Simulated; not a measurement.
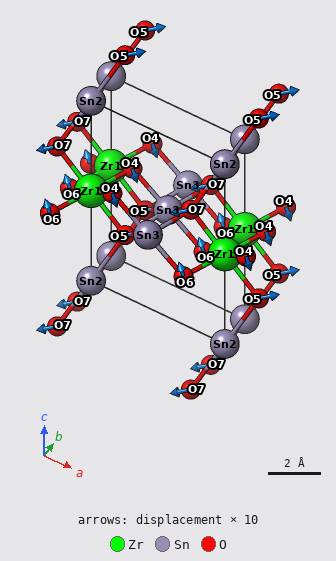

A relaxation of solid ZrSn2O4 (built on the CaY2Te4-10 type type). The starting structure is drawn; blue arrows show the displacements (the part carried along by the change of the cell is left out), 10 times their true length.

The picture is a ball-and-stick view of the cell of the calculation, reduced to other axes, seen slightly off an axis. Lengths and directions refer to the drawn axes.

All numbers below come from an electronic-structure code, DFT, r2SCAN+rVV10, plane waves, PAW.

Input
```yaml
crystal:
  lattice:
    - [7.019074968, 0.0, 2.6330800902]
    - [0.0, 3.2260555717, 0.0]
    - [0.3418522187, 0.0, 5.7963463121]
  atoms:
    - { symbol: Zr, position: [0.5, 0.0, 0.5] }
    - { symbol: Sn, position: [0.0, 0.0, 0.0] }
    - { symbol: Sn, position: [0.5, 0.5, 0.0] }
    - { symbol: O, position: [0.6372837068, 0.5, 0.5964284615] }
    - { symbol: O, position: [0.3432338574, 0.0, 0.9111031884] }
    - { symbol: O, position: [0.3627162932, 0.5, 0.4035715385] }
    - { symbol: O, position: [0.6567661426, 0.0, 0.0888968116] }
kpoints:
  mp_grid: { grid: [4, 8, 4] }
hamiltonian:
  xc: r2scan
  dispersion: rvv10
scf:
  occupations: { method: fermi_dirac, width: 0.03 }
relax:
  f_tol: 0.01
  cell: {}
  max_steps: 120
```

Run as
```bash
dft run input.yaml --threads 4 --pin off --max-ram 4608MiB --backend cpu --events-out ev --progress --plain --runs-dir out
```

Question: Which element moves most?

Answer: Oxygen: up to 0.089 Å, against 0.000 Å for zirconium.

Question: What did the optimiser do to the structure, and how much energy did it gain?

Answer: The largest moves relative to the cell, 0.089 Å, are those of O5 and O7. O5 goes along [2 0 1]. Zr and Sn stay in place. The volume changes by +0.1 %, with a 5.806 → 5.782 Å (−0.4 %), b 3.226 → 3.233 Å (+0.2 %), c 7.389 → 7.415 Å (+0.4 %), β 112.0° → 112.1°. Among the contacts that change: Sn2–O5 2.410 → 2.482 Å, Sn3–O4 2.143 → 2.084 Å, Sn3–O5 2.178 → 2.120 Å, Zr1–O5 2.191 → 2.227 Å. Bond angles that change, for instance: O5–Sn3–O5 95.6° → 99.4°, Sn3–O5–Sn3 95.6° → 99.4°, O5–Sn3–O7 84.4° → 80.6°. The space group stays P2/m (No. 10). Over 7 accepted moves (9 points after the start) the energy falls by 84.4 meV per cell of the calculation. Largest force component: 0.49 eV/Å at the start, 0.0019 eV/Å at the end. The pressure goes from −0.61 to 0.01 GPa. The line search rejected the trial step at point 4 of the run, counted from 0. At 1 point the geometry stayed and the basis and grid were re-selected for the new cell (energy shift of less than 0.05 meV per cell of the calculation at most each time).

Time and hardware: the r2SCAN+rVV10 relaxation behind this (7 atoms in its input) took 60 s of wall time on 4 threads of Intel Xeon 6975P-C (Granite Rapids), with a peak memory of 1.1 GiB. The host was shared, and the program was a development build.
